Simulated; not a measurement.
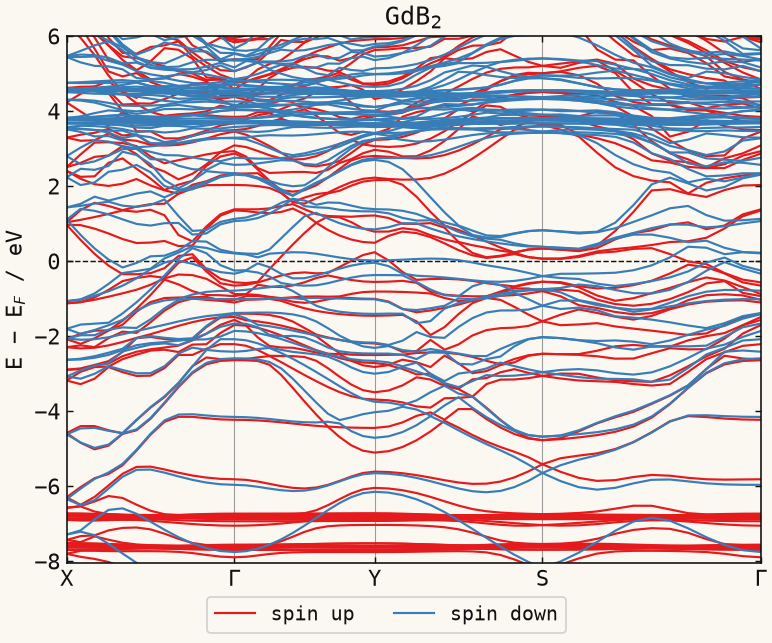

Band structure. Energies are counted from the Fermi level.

This input was run:

```
crystal:
  lattice:
    - [3.3085613564, 0.0, 0.0]
    - [0.0, 3.9586318477, 0.0]
    - [0.0, 0.0, 25.5060933437]
  atoms:
    - { symbol: B, position: [0.0, 0.5, 0.3096578555] }
    - { symbol: Gd, position: [0.5, 0.0, 0.3164965704], spin: 7.71 }
    - { symbol: B, position: [0.0, 0.5, 0.3736376325] }
    - { symbol: B, position: [0.5, 0.5, 0.4080772479] }
    - { symbol: Gd, position: [0.0, 0.0, 0.4423433964], spin: 7.69 }
    - { symbol: B, position: [0.5, 0.5, 0.4823090932] }
    - { symbol: B, position: [0.0, 0.5, 0.5176917207] }
    - { symbol: Gd, position: [0.5, 0.0, 0.5576563761], spin: 7.69 }
    - { symbol: B, position: [0.0, 0.5, 0.591922438] }
    - { symbol: B, position: [0.5, 0.5, 0.6263628972] }
    - { symbol: Gd, position: [0.0, 0.0, 0.683502998], spin: 7.71 }
    - { symbol: B, position: [0.5, 0.5, 0.6903417741] }
basis:
  ecutwfc: 420
kpoints:
  mp_grid: { grid: [8, 7, 1] }
  band_path:
    path: [[0.5, 0, 0], [0, 0, 0], [0, 0.5, 0], [0.5, 0.5, 0], [0, 0, 0]]
    npoints: 12
hamiltonian:
  xc: pbe
  hubbard: { sites: [{ species: Gd, l: f, u_eff: 6.0 }] }
scf:
  occupations: { method: gaussian, width: 0.1 }
  lower_state_search: "off"
  n_extra_bands: 50
output:
  forces: true
  eigenvalues: true
  hubbard: { sites: [{ species: Gd, l: f }] }
  populations: true
  fatbands: true
  write_density: true
  write_potential: true
  elf: true
  volumetric_format: npy
magnetization:
  spin_polarized: true
efield:
  axis: 3
  dipole_correction: true
  ramp_width: 0.04
checkpoint:
  read: start.run
  write: ck
  compress: false
  write_wavefunctions: false
  write_every: 100000
```

Launched with:
```bash
dft run input.yaml --threads 4 --pin off --max-ram 10240MiB --backend cpu --events-out ev --progress --plain --runs-dir out
```

**Is there a gap at the Fermi level?**

A metal: bands cross the Fermi level along this path.

**On which lines of the path do bands cross the Fermi level?**

Bands cross the Fermi level on every line of the path.

**Which levels at Γ lie nearest to the Fermi level?**

At Γ the nearest levels lie 0.25 eV below and 0.21 eV above the Fermi level.

The run may have settled in a state above the lowest, so this need not be the ground state. Spin-orbit coupling is left out, which matters for Gd.

The PBE+U single point behind this (12 atoms in its input) needed 3.2 min of wall time on 4 threads of Arm Neoverse V2, with a peak memory of 3.1 GiB. The host was shared, and the program was a development build.
